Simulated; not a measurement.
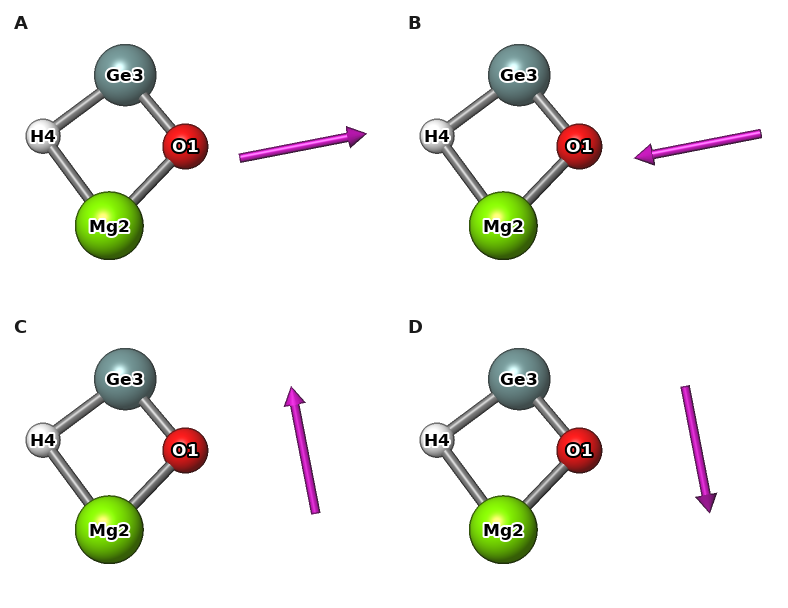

The same molecule four times, each with an arrow. Charge 0, doublet. The geometry was computed by an optimisation with PBE0-D4/def2-TZVP. No frequency run is at hand to confirm it as a minimum. Level of theory: UKS PBE0-D4/def2-TZVP.

Which arrow points along the dipole moment, from the negative to the positive end?

B. The dipole moment is 1.18 D; it points from the side of O1 to the side of H4 (the outermost atoms at the two ends).

The PBE0-D4/def2-TZVP relaxation behind this (4 atoms in its input) needed 51 s of wall time on 2 threads of Arm Neoverse V1. The host was shared, and the program was a development build.
